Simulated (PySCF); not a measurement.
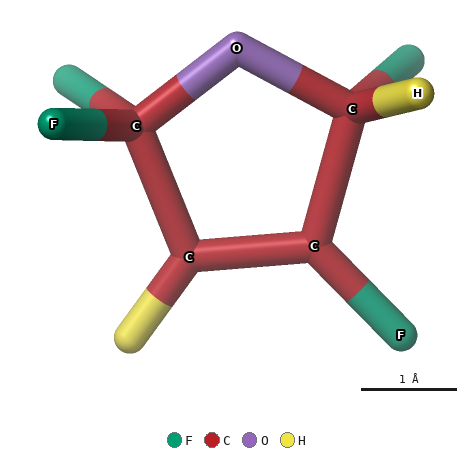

*The structure (stick view, seen at a tilt).*

# Spin–spin coupling calculation, with input and output: C4H2F4O

C4H2F4O, computed with LDA/6-311+G(2d,p) indirect spin-spin coupling, non-relativistic, gas phase (PySCF 2.14.0).

Some settings of this run were made unusual or wrong on purpose. The geometry comes from this level: GFN2-xTB.

Input:
```
{"job": {"kind": "j", "xc": "LDA", "basis": "6-311+G(2d,p)", "scf": {"level_shift": 0.9, "max_cycle": 55}}, "charge": 0, "multiplicity": 1}
F      2.234368    -0.829856     0.480109
C      1.006144    -0.423746     0.234860
C     -0.082469    -1.143039     0.020328
C     -1.211234    -0.165253    -0.179304
F     -2.224540    -0.365755     0.689579
F     -1.778842    -0.270313    -1.399291
O     -0.695700     1.097107     0.024212
C      0.689231     1.055934     0.133989
F      1.261058     1.577893    -0.992201
H     -0.221895    -2.204619    -0.012962
H      1.029304     1.674318     0.974718
```

The first line tells a small driver script what to run in PySCF; the rest is the geometry in Å.

Machine: 1 CPU thread, shared host.

Launched with:
```bash
OMP_NUM_THREADS=1 python <driver script> task.json out
```

Output:
```
final grid: 113200 points
cycle   1  E = -623.4472190734  dE =  1.956e+00  |g| = 1.625e+00  |ddm| = 3.356e+00
cycle   2  E = -623.8819576904  dE = -4.347e-01  |g| = 9.579e-01  |ddm| = 1.492e+00
cycle   3  E = -623.9668815733  dE = -8.492e-02  |g| = 4.326e-01  |ddm| = 7.390e-01
cycle   4  E = -623.9920204641  dE = -2.514e-02  |g| = 1.969e-01  |ddm| = 4.094e-01
cycle   5  E = -623.9978500158  dE = -5.830e-03  |g| = 7.738e-02  |ddm| = 2.061e-01
cycle   6  E = -623.9989310262  dE = -1.081e-03  |g| = 3.262e-02  |ddm| = 9.864e-02
cycle   7  E = -623.9991657251  dE = -2.347e-04  |g| = 1.631e-02  |ddm| = 5.466e-02
cycle   8  E = -623.9992352933  dE = -6.957e-05  |g| = 8.918e-03  |ddm| = 3.476e-02
cycle   9  E = -623.9992598997  dE = -2.461e-05  |g| = 5.293e-03  |ddm| = 2.382e-02
cycle  10  E = -623.9992701918  dE = -1.029e-05  |g| = 3.207e-03  |ddm| = 1.575e-02
cycle  11  E = -623.9992746245  dE = -4.433e-06  |g| = 2.083e-03  |ddm| = 1.056e-02
cycle  12  E = -623.9992766721  dE = -2.048e-06  |g| = 1.392e-03  |ddm| = 6.759e-03
cycle  13  E = -623.9992776668  dE = -9.947e-07  |g| = 9.336e-04  |ddm| = 4.419e-03
cycle  14  E = -623.9992781605  dE = -4.936e-07  |g| = 6.515e-04  |ddm| = 2.919e-03
cycle  15  E = -623.9992784110  dE = -2.506e-07  |g| = 4.683e-04  |ddm| = 1.963e-03
cycle  16  E = -623.9992785417  dE = -1.307e-07  |g| = 3.365e-04  |ddm| = 1.359e-03
cycle  17  E = -623.9992786110  dE = -6.929e-08  |g| = 2.386e-04  |ddm| = 9.625e-04
cycle  18  E = -623.9992786470  dE = -3.594e-08  |g| = 1.780e-04  |ddm| = 7.050e-04
cycle  19  E = -623.9992786665  dE = -1.952e-08  |g| = 1.327e-04  |ddm| = 5.239e-04
cycle  20  E = -623.9992786772  dE = -1.071e-08  |g| = 9.829e-05  |ddm| = 3.874e-04
cycle  21  E = -623.9992786831  dE = -5.874e-09  |g| = 7.260e-05  |ddm| = 2.946e-04
cycle  22  E = -623.9992786863  dE = -3.233e-09  |g| = 5.351e-05  |ddm| = 2.196e-04
cycle  23  E = -623.9992786881  dE = -1.795e-09  |g| = 3.990e-05  |ddm| = 1.709e-04
cycle  24  E = -623.9992786891  dE = -9.968e-10  |g| = 3.038e-05  |ddm| = 1.293e-04
level shift removed, Fock matrix diagonalised once more
converged SCF energy = -623.9992786891

Indirect spin-spin couplings (Hz)
  i      j    bonds     total        FC       PSO       DSO        SD
  0 F    1 C    1   -385.096  -362.301   -24.235     1.019     0.421
  0 F    2 C    2    -14.143     3.538   -25.946    -0.188     8.453
  0 F    3 C    3     15.450    17.082    -1.970    -0.201     0.540
  0 F    4 F    4     -2.942     0.088     4.376    -1.060    -6.346
  0 F    5 F    4     -4.369    -0.839     4.169    -1.074    -6.624
  0 F    6 O    3      9.400     5.545     4.093     0.187    -0.424
  0 F    7 C    2     14.213    15.897    -3.518     0.095     1.739
  0 F    8 F    3    -24.974    -0.432   -18.413    -0.240    -5.890
  0 F    9 H    3      0.129     5.060    -3.673    -0.584    -0.674
  0 F   10 H    3     -0.874    -1.129     0.477    -0.166    -0.057
  1 C    4 F    3      1.548     2.096     0.998    -0.137    -1.409
  1 C    5 F    3      2.097     2.544     1.064    -0.116    -1.396
  1 C    8 F    2      7.865    12.530    -5.644     0.236     0.743
  1 C    9 H    2      0.678     1.787    -0.838    -0.271         -
  1 C   10 H    2      0.441     0.463    -0.170     0.148         -
  2 C    4 F    2     24.546    25.544    -2.412     0.119     1.295
  2 C    5 F    2     25.754    27.162    -2.858     0.123     1.328
  2 C    8 F    3     -1.180    -0.069    -0.517    -0.168    -0.426
  2 C    9 H    1    137.633   136.595    -0.127     1.165         -
  2 C   10 H    3      0.457     0.576     0.249    -0.368         -
  3 C    4 F    1   -323.402  -305.025   -27.870     1.424     8.069
  3 C    5 F    1   -338.441  -318.457   -29.235     1.434     7.817
  3 C    8 F    3     -3.311    -3.491     0.230    -0.051     0.001
  3 C    9 H    2      2.363     2.477    -0.242     0.128         -
  3 C   10 H    3      7.871     7.979     0.187    -0.296         -
  4 F    5 F    2     12.388     0.539   -38.800    -0.199    50.847
  4 F    6 O    2    -25.537   -22.908    -0.431    -0.065    -2.133
  4 F    7 C    3      5.372     5.468     0.591    -0.245    -0.442
  4 F    8 F    4    -10.164    14.021   -25.080    -1.412     2.306
  4 F    9 H    3     -1.046    -1.131     0.163    -0.218     0.140
  4 F   10 H    4      0.584     0.375     1.303    -0.925    -0.169
  5 F    6 O    2    -11.846    -7.189    -1.862    -0.048    -2.747
  5 F    7 C    3     -4.061    -2.915    -0.688    -0.183    -0.274
  5 F    8 F    4     13.415    12.716     3.639    -0.192    -2.748
  5 F    9 H    3     -1.897    -2.022     0.271    -0.306     0.161
  5 F   10 H    4     10.498    11.087     1.147    -1.820     0.084
  6 O    8 F    2    -20.692    -0.851   -13.593    -0.047    -6.200
  6 O    9 H    3      0.004    -0.171    -0.102     0.277         -
  6 O   10 H    2    -11.826   -11.979     0.188    -0.034         -
  7 C    8 F    1   -295.523  -307.440    -2.365     1.124    13.158
  7 C    9 H    3      5.247     5.381     0.283    -0.417         -
  7 C   10 H    1    134.549   133.938    -0.960     1.572         -
  8 F    9 H    4     -1.542    -1.712     1.116    -1.410     0.465
  8 F   10 H    2     50.299    52.650     1.660    -0.605    -3.406
```

Outcome:

- outcome: converged
- total energy: −623.999279 hartree
- HOMO: −7.78 eV
- LUMO: −2.54 eV
- dipole moment: 2.33 D
- wall time: 48 s
- peak memory: 0.83 GiB

Some settings of this run were drawn to be unusual or wrong. It converged; results that depend on the unusual settings are not reference values.

Hardware: one thread of Arm Neoverse V2. The machine was shared with other jobs.
